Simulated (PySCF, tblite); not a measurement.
# C4H2BrFO3, a complex of two parts as drawn: infrared bands, interaction energy, NMR shifts, core binding energies and electronic excitations

Aim: the infrared bands, interaction energy, NMR shifts, core binding energies and electronic excitations of `O=C1C=CC(=O)O1` with `FBr`.

Computed with tblite 0.8.0 and PySCF 2.14.0; each step states its level. No surroundings beyond the atoms listed, unless a continuum is named. Atoms count from 0, parts from 1.

### 1 Starting point

11 atoms, charge 0, multiplicity 1; geometry: rigid parts in contact. Parts: 1 = atoms 0–8, `O=C1C=CC(=O)O1`, charge 0; 2 = atoms 9–10, `FBr`, charge 0.

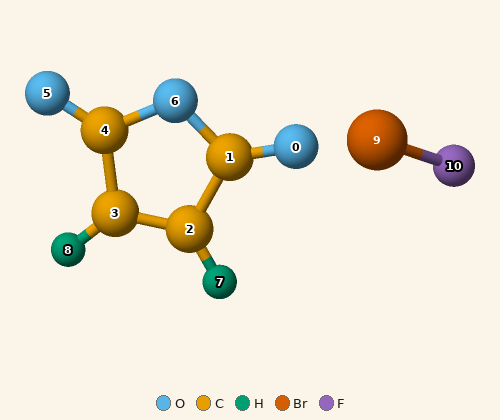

The starting geometry (oxygen blue, carbon amber, hydrogen teal, bromine orange, fluorine purple), atoms numbered.

### 2 Docking the parts with GFN2-xTB

The job: settings as JSON, then the geometry in Å.

```
{"job": {"kind": "dock", "xc": "GFN2-xTB", "basis": "xTB"}, "charge": 0, "multiplicity": 1, "parts": [{"atoms": "0-8", "charge": 0, "multiplicity": 1}, {"atoms": "9-10", "charge": 0, "multiplicity": 1}]}
O     -2.212398    -1.097392    -0.064340
C     -1.113724    -0.644401    -0.035908
C     -0.675775     0.781300    -0.015805
C      0.652778     0.800762     0.023569
C      1.132281    -0.611867     0.027408
O      2.243490    -1.032983     0.058205
O      0.020916    -1.415595    -0.011953
H     -1.380855     1.590031    -0.031505
H      1.333288     1.630145     0.050329
Br    -3.313680    -0.932511    -2.417938
F     -4.587154    -0.485418    -3.608423
```

With the program's defaults for keys left out, this is: GFN2-xTB search for minima from random contacts, gas phase.

Launch:

```sh
$ OMP_NUM_THREADS=1 python cluster_run.py task.json out
```

This one command runs all jobs of the session in turn.

Log:

```text
step      E/eV     max force
  0    -830.68376    0.736
  1    -830.68654    0.729
  2    -830.69172    0.229
  3    -830.69505    0.246
  4    -830.70002    0.392
  5    -830.70810    0.546
  6    -830.71866    0.565
  7    -830.73302    0.564
  8    -830.75337    0.412
  9    -830.76540    0.538
 10    -830.77122    0.302
 11    -830.77384    0.169
 12    -830.77678    0.258
 13    -830.77910    0.265
 14    -830.78115    0.145
 15    -830.78217    0.113
 16    -830.78361    0.194
 17    -830.78537    0.258
 18    -830.78757    0.240
 19    -830.78956    0.126
 20    -830.79091    0.084
 21    -830.79156    0.077
 22    -830.79194    0.063
 23    -830.79231    0.059
 24    -830.79285    0.104
 25    -830.79374    0.156
 26    -830.79494    0.157
 27    -830.79608    0.099
 28    -830.79706    0.099
 29    -830.79809    0.124
 30    -830.79932    0.171
 31    -830.80084    0.152
 32    -830.80244    0.115
 33    -830.80391    0.114
 34    -830.80531    0.157
 35    -830.80674    0.156
 36    -830.80829    0.108
 37    -830.81012    0.139
 38    -830.81269    0.218
 39    -830.81650    0.344
 40    -830.82202    0.403
 41    -830.82826    0.315
 42    -830.83525    0.344
 43    -830.84299    0.379
 44    -830.85048    0.335
 45    -830.85616    0.277
 46    -830.86175    0.251
 47    -830.87034    0.189
 48    -830.87101    0.466
 49    -830.87903    0.175
 50    -830.88203    0.169
 51    -830.88504    0.184
 52    -830.88724    0.146
 53    -830.88906    0.155
 54    -830.89019    0.096
 55    -830.89064    0.110
 56    -830.89099    0.051
 57    -830.89126    0.053
 58    -830.89151    0.054
 59    -830.89188    0.062
 60    -830.89237    0.084
 61    -830.89282    0.061
 62    -830.89311    0.062
 63    -830.89330    0.062
 64    -830.89347    0.052
 65    -830.89361    0.064
 66    -830.89371    0.028
 67    -830.89377    0.013

distinct minima (kcal/mol above the lowest): 0.00 3.05 4.31
binding energy -7.382 kcal/mol
```

The steps of the relaxation: (not every step is listed)

```csv
step,energy from step 0 (eV),largest force (eV/Å)
0,0.0000,0.7367
2,-0.0080,0.2291
4,-0.0163,0.3913
6,-0.0349,0.5644
8,-0.0696,0.4114
10,-0.0875,0.3011
12,-0.0930,0.2579
14,-0.0974,0.1449
16,-0.0998,0.1940
20,-0.1072,0.0842
24,-0.1091,0.1029
28,-0.1133,0.0989
32,-0.1187,0.1153
36,-0.1245,0.1080
40,-0.1383,0.4034
44,-0.1667,0.3344
48,-0.1872,0.4654
52,-0.2035,0.1463
56,-0.2072,0.0507
58,-0.2078,0.0548
60,-0.2086,0.0840
62,-0.2093,0.0622
64,-0.2097,0.0525
66,-0.2100,0.0283
67,-0.2100,0.0128
```

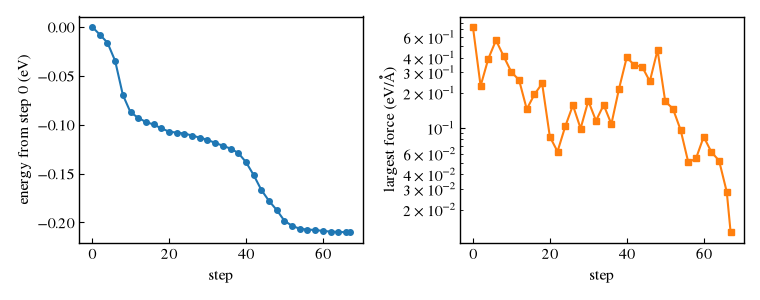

Energy and largest force along the relaxation.

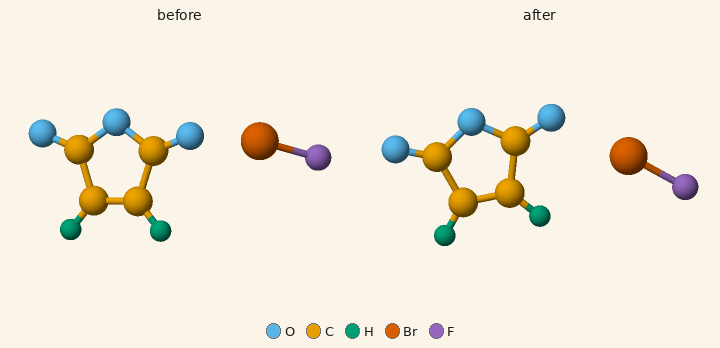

Before and after, at one scale.

Close pairs (by a distance rule), those that changed most:

```csv
bond,before (Å),after (Å),change (Å)
Br9–F10,1.800,1.841,+0.042
C1–O6,1.372,1.352,-0.020
C4–O6,1.372,1.388,+0.016
O0–C1,1.189,1.201,+0.012
C1–C2,1.492,1.487,-0.005
C4–O5,1.189,1.185,-0.004
C3–C4,1.492,1.489,-0.003
C2–C3,1.329,1.331,+0.002
```

Contacts between the parts in the structure taken on (a selection, picked against the atoms' radii; other short pairs can be missing):

```csv
atoms,distance (Å),kind (by distance and angle),angle (°)
Br9···O0,2.46,halogen bond,178
```

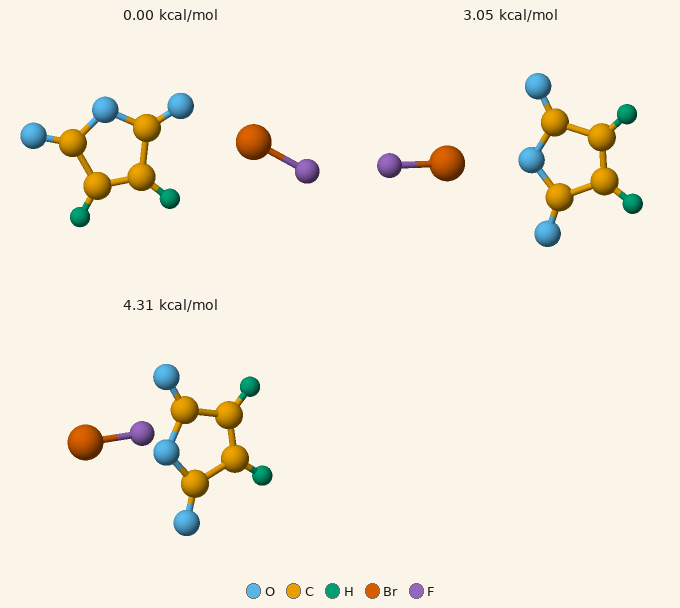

The minima found from 4 starts, with xTB energies counted from the lowest.

### 3 Infrared spectrum: GFN2-xTB

The job: settings as JSON, then the geometry in Å.

```
{"job": {"kind": "ir", "xc": "GFN2-xTB", "basis": "xTB"}, "charge": 0, "multiplicity": 1, "parts": [{"atoms": "0-8", "charge": 0, "multiplicity": 1}, {"atoms": "9-10", "charge": 0, "multiplicity": 1}]}
O     -1.771915    -1.639161    -0.749417
C     -0.838144    -0.964040    -0.411462
C     -0.626663     0.499427    -0.565409
C      0.563925     0.789301    -0.045533
C      1.164130    -0.473622     0.466438
O      2.203754    -0.669757     1.000146
O      0.247199    -1.482343     0.206499
H     -1.357332     1.134880    -1.027594
H      1.073882     1.730427     0.031528
Br    -3.612866    -0.594761    -1.992722
F     -4.946804     0.251720    -2.938835
```

Method: GFN2-xTB harmonic vibrations, gas phase.

Log:

```text
mode    cm-1     km/mol
  1      26.8      5.31
  2      56.2      2.76
  3     116.1      0.93
  4     122.1     19.94
  5     144.1     16.48
  6     178.6     11.46
  7     248.7      0.07
  8     417.6     51.98
  9     465.2    291.09
 10     559.2     14.58
 11     605.5     12.57
 12     617.3     11.19
 13     691.6     24.85
 14     723.5      0.06
 15     863.4     83.77
 16     878.6      0.08
 17     890.9     88.52
 18     934.6     95.40
 19     972.3     70.46
 20    1030.6     32.45
 21    1187.2    268.90
 22    1205.6     19.84
 23    1621.3     12.13
 24    1755.0    687.48
 25    1839.1    388.03
 26    3157.1      1.77
 27    3173.5      1.40
```

The strongest bands and the atoms that carry them:

```csv
cm⁻¹,km/mol,atoms
465,291.1,"F10 82 %, Br9 17 %"
891,88.5,"O6 49 %, C3 19 %, C2 16 %"
935,95.4,"O6 49 %, C2 19 %, O0 11 %"
1187,268.9,"C1 42 %, C4 23 %, O6 22 %"
1755,687.5,"C1 62 %, O0 34 %"
1839,388.0,"C4 60 %, O5 36 %"
```

Strongest bands of the parts alone (cm⁻¹, km/mol): part 1: 923 (170), 1168 (281), 1813 (771); part 2: 499 (147).

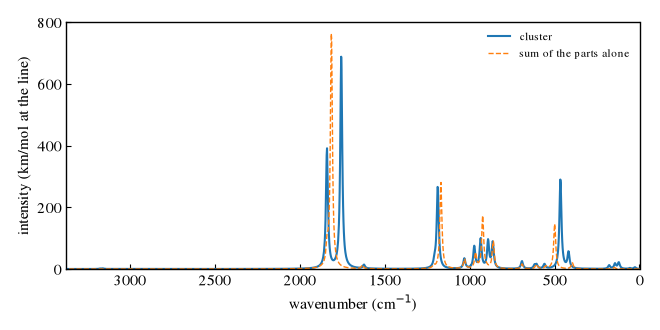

Infrared spectrum, unscaled, lines 14 cm⁻¹ wide, with the parts alone dashed.

On forming the cluster at 298.15 K and 1 atm (harmonic, kcal/mol): zero-point energy +0.67, all enthalpy terms beyond the electronic energy +0.91, −TΔS +9.35.

### 4 Counterpoise and decomposition: PBE0-D3(BJ)/def2-SVPD

The job, as its differences from that of step 3:

```diff
@@ -1,2 +1,2 @@
-{"job": {"kind": "ir", "xc": "GFN2-xTB", "basis": "xTB"}, "charge": 0, "multiplicity": 1, "parts": [{"atoms": "0-8", "charge": 0, "multiplicity": 1}, {"atoms": "9-10", "charge": 0, "multiplicity": 1}]}
+{"job": {"kind": "inter", "xc": "PBE0", "basis": "def2-SVPD", "disp": "d3bj", "pairs": false}, "charge": 0, "multiplicity": 1, "parts": [{"atoms": "0-8", "charge": 0, "multiplicity": 1}, {"atoms": "9-10", "charge": 0, "multiplicity": 1}]}
 O     -1.771915    -1.639161    -0.749417
```

With the program's defaults for keys left out, this is: PBE0-D3(BJ)/def2-SVPD interaction energy, counterpoise and uncorrected, gas phase.

Log:

```text
part 1, own basis, geometry of the cluster
coarse grid: 8848 points
cycle   1  E = -378.3014276775  dE =  1.624e+00  |g| = 1.120e+00  |ddm| = 4.961e+00
cycle   2  E = -377.4310010222  dE =  8.704e-01  |g| = 2.414e+00  |ddm| = 3.912e+00
cycle   3  E = -378.5382486311  dE = -1.107e+00  |g| = 2.703e-01  |ddm| = 2.903e+00
cycle   4  E = -378.5497689575  dE = -1.152e-02  |g| = 1.248e-01  |ddm| = 3.721e-01
cycle   5  E = -378.5523939361  dE = -2.625e-03  |g| = 2.873e-02  |ddm| = 1.375e-01
cycle   6  E = -378.5525870652  dE = -1.931e-04  |g| = 6.604e-03  |ddm| = 4.700e-02
cycle   7  E = -378.5525935006  dE = -6.435e-06  |g| = 3.839e-03  |ddm| = 1.059e-02
cycle   8  E = -378.5525962372  dE = -2.737e-06  |g| = 8.991e-04  |ddm| = 4.110e-03
final grid: 89200 points
cycle   9  E = -378.6241788486  dE =  4.153e-06  |g| = 1.475e-02  |ddm| = 1.016e-01
cycle  10  E = -378.6240733334  dE =  1.055e-04  |g| = 2.771e-02  |ddm| = 4.200e-02
cycle  11  E = -378.6242186677  dE = -1.453e-04  |g| = 2.737e-03  |ddm| = 2.828e-02
cycle  12  E = -378.6242200693  dE = -1.402e-06  |g| = 1.865e-04  |ddm| = 2.708e-03
cycle  13  E = -378.6242200755  dE = -6.191e-09  |g| = 6.319e-05  |ddm| = 3.952e-04
cycle  14  E = -378.6242200763  dE = -8.707e-10  |g| = 2.047e-05  |ddm| = 1.205e-04
converged SCF energy = -378.6242200763

part 2, own basis, geometry of the cluster
coarse grid: 12632 points
cycle   1  E = -2673.1206264217  dE = -1.013e+00  |g| = 4.196e-01  |ddm| = 1.535e+00
cycle   2  E = -2673.0002735538  dE =  1.204e-01  |g| = 9.029e-01  |ddm| = 8.769e-01
cycle   3  E = -2673.1536057186  dE = -1.533e-01  |g| = 6.866e-02  |ddm| = 6.022e-01
cycle   4  E = -2673.1543172891  dE = -7.116e-04  |g| = 1.829e-02  |ddm| = 6.399e-02
cycle   5  E = -2673.1543672172  dE = -4.993e-05  |g| = 1.748e-03  |ddm| = 1.291e-02
cycle   6  E = -2673.1543676496  dE = -4.325e-07  |g| = 3.034e-04  |ddm| = 1.313e-03
final grid: 24680 points
cycle   7  E = -2673.1543315608  dE =  2.647e-08  |g| = 6.555e-04  |ddm| = 7.850e-04
cycle   8  E = -2673.1543312583  dE =  3.024e-07  |g| = 1.427e-03  |ddm| = 1.377e-03
cycle   9  E = -2673.1543316477  dE = -3.893e-07  |g| = 2.755e-05  |ddm| = 9.002e-04
cycle  10  E = -2673.1543316479  dE = -2.083e-10  |g| = 5.093e-06  |ddm| = 3.539e-05
converged SCF energy = -2673.1543316479

part 1, own basis, relaxed alone
coarse grid: 8848 points
cycle   1  E = -378.3039511344  dE =  1.622e+00  |g| = 1.115e+00  |ddm| = 4.958e+00
cycle   2  E = -377.4623198225  dE =  8.416e-01  |g| = 2.384e+00  |ddm| = 3.885e+00
cycle   3  E = -378.5377864644  dE = -1.075e+00  |g| = 2.684e-01  |ddm| = 2.874e+00
cycle   4  E = -378.5492622402  dE = -1.148e-02  |g| = 1.215e-01  |ddm| = 3.689e-01
cycle   5  E = -378.5517470845  dE = -2.485e-03  |g| = 2.769e-02  |ddm| = 1.344e-01
cycle   6  E = -378.5519309467  dE = -1.839e-04  |g| = 5.251e-03  |ddm| = 4.644e-02
cycle   7  E = -378.5519366876  dE = -5.741e-06  |g| = 1.438e-03  |ddm| = 9.817e-03
final grid: 89200 points
cycle   8  E = -378.6245947566  dE =  6.966e-06  |g| = 1.577e-02  |ddm| = 1.095e-01
cycle   9  E = -378.6244717584  dE =  1.230e-04  |g| = 2.989e-02  |ddm| = 4.403e-02
cycle  10  E = -378.6246399527  dE = -1.682e-04  |g| = 2.846e-03  |ddm| = 3.012e-02
cycle  11  E = -378.6246414764  dE = -1.524e-06  |g| = 2.364e-04  |ddm| = 2.937e-03
cycle  12  E = -378.6246414863  dE = -9.889e-09  |g| = 6.531e-05  |ddm| = 4.611e-04
cycle  13  E = -378.6246414873  dE = -9.512e-10  |g| = 1.757e-05  |ddm| = 1.462e-04
converged SCF energy = -378.6246414873

part 2, own basis, relaxed alone
coarse grid: 12632 points
cycle   1  E = -2673.1258554826  dE = -9.813e-01  |g| = 4.048e-01  |ddm| = 1.551e+00
cycle   2  E = -2673.0359144895  dE =  8.994e-02  |g| = 8.082e-01  |ddm| = 7.966e-01
cycle   3  E = -2673.1551757425  dE = -1.193e-01  |g| = 7.120e-02  |ddm| = 5.419e-01
cycle   4  E = -2673.1559910214  dE = -8.153e-04  |g| = 1.618e-02  |ddm| = 6.306e-02
cycle   5  E = -2673.1560302323  dE = -3.921e-05  |g| = 1.845e-03  |ddm| = 1.215e-02
cycle   6  E = -2673.1560307002  dE = -4.679e-07  |g| = 2.234e-04  |ddm| = 1.289e-03
final grid: 24680 points
cycle   7  E = -2673.1559371510  dE =  2.995e-08  |g| = 4.780e-04  |ddm| = 5.472e-04
cycle   8  E = -2673.1559370125  dE =  1.386e-07  |g| = 9.920e-04  |ddm| = 9.619e-04
cycle   9  E = -2673.1559371952  dE = -1.827e-07  |g| = 1.814e-05  |ddm| = 6.214e-04
cycle  10  E = -2673.1559371953  dE = -8.049e-11  |g| = 3.840e-06  |ddm| = 2.266e-05
converged SCF energy = -2673.1559371953

cluster
final grid: 113880 points
cycle   1  E = -3051.7920259005  dE = -2.112e-02  |g| = 7.782e-02  |ddm| = 1.748e+00
cycle   2  E = -3051.7903517017  dE =  1.674e-03  |g| = 1.273e-01  |ddm| = 2.870e-01
cycle   3  E = -3051.7934482934  dE = -3.097e-03  |g| = 2.641e-02  |ddm| = 1.298e-01
cycle   4  E = -3051.7935764715  dE = -1.282e-04  |g| = 8.594e-03  |ddm| = 3.750e-02
cycle   5  E = -3051.7935902205  dE = -1.375e-05  |g| = 4.068e-03  |ddm| = 1.446e-02
cycle   6  E = -3051.7935937864  dE = -3.566e-06  |g| = 1.231e-03  |ddm| = 6.292e-03
cycle   7  E = -3051.7935940779  dE = -2.915e-07  |g| = 3.340e-04  |ddm| = 2.047e-03
cycle   8  E = -3051.7935940993  dE = -2.132e-08  |g| = 1.172e-04  |ddm| = 5.266e-04
cycle   9  E = -3051.7935941018  dE = -2.499e-09  |g| = 2.762e-05  |ddm| = 1.497e-04
cycle  10  E = -3051.7935941019  dE = -1.696e-10  |g| = 1.305e-05  |ddm| = 6.138e-05
converged SCF energy = -3051.7935941019

part 1 in the basis of the cluster
final grid: 113880 points
cycle   1  E = -378.6246853714  dE = -4.647e-04  |g| = 1.226e-03  |ddm| = 9.332e-01
cycle   2  E = -378.6246860771  dE = -7.057e-07  |g| = 4.100e-04  |ddm| = 3.789e-02
cycle   3  E = -378.6246860595  dE =  1.762e-08  |g| = 5.142e-04  |ddm| = 2.047e-03
cycle   4  E = -378.6246861122  dE = -5.270e-08  |g| = 1.274e-04  |ddm| = 6.918e-04
cycle   5  E = -378.6246861153  dE = -3.039e-09  |g| = 2.558e-05  |ddm| = 1.668e-04
cycle   6  E = -378.6246861154  dE = -1.207e-10  |g| = 9.937e-06  |ddm| = 4.548e-05
converged SCF energy = -378.6246861154

part 2 in the basis of the cluster
final grid: 113880 points
cycle   1  E = -2673.1555078176  dE = -1.177e-03  |g| = 2.289e-03  |ddm| = 1.361e+00
cycle   2  E = -2673.1555091981  dE = -1.380e-06  |g| = 1.102e-03  |ddm| = 5.344e-02
cycle   3  E = -2673.1555091978  dE =  3.147e-10  |g| = 1.200e-03  |ddm| = 3.550e-03
cycle   4  E = -2673.1555094572  dE = -2.595e-07  |g| = 1.664e-04  |ddm| = 1.065e-03
cycle   5  E = -2673.1555094625  dE = -5.318e-09  |g| = 4.463e-05  |ddm| = 4.113e-04
cycle   6  E = -2673.1555094630  dE = -4.461e-10  |g| = 4.293e-06  |ddm| = 7.265e-05
converged SCF energy = -2673.1555094630

Interaction energy (kcal/mol)
  counterpoise       -9.778
  uncorrected       -10.810
  dispersion part    -1.371
  deformation         1.275
  binding            -8.504

Decomposition of the uncorrected value (kcal/mol)
  electrostatic     -17.326
  Pauli              22.124
  orbital           -14.237
  dispersion         -1.371

Charge of each part in the cluster: 0.079 -0.079
```

Run time: 62 s. Hardware: 1 thread of Intel Xeon Platinum 8559C, shared host; peak memory 0.62 GiB.

Contacts at this geometry (a selection, picked against the atoms' radii; other short pairs can be missing):

```csv
atoms,distance (Å),kind (by distance and angle),angle (°)
Br9···O0,2.46,halogen bond,178
```

The decomposition goes in steps from the parts' own densities: electrostatics between them unchanged, then the rise on making their orbitals orthogonal (called Pauli here; it holds the exchange-correlation between the parts too, so it can be small or negative at long range), then orbital relaxation, then the dispersion term. Charges of the parts share the cluster's density out in proportion to the parts' own densities.

The SCF energies in the log hold no dispersion term; the tabulated energies do.

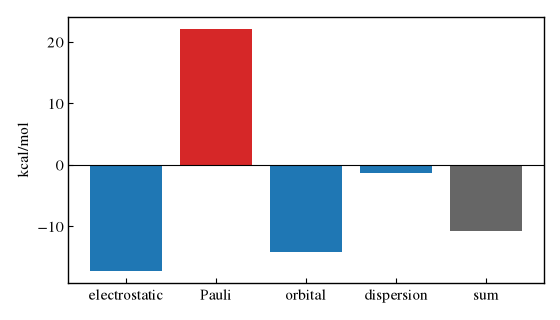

The terms of the uncorrected interaction energy.

The parts:

```csv
part,SMILES,deformation (kcal/mol),HOMO alone (eV),charge in the cluster (e)
1,O=C1C=CC(=O)O1,0.27,-8.89,0.079
2,FBr,1.01,-9.10,-0.079
```

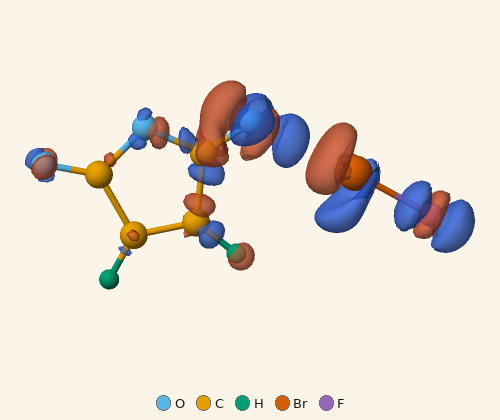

Density of the cluster less that of its parts, at ±0.01 e/Å³ (gain blue, loss red).

(Part 1 of 4 ends here.)
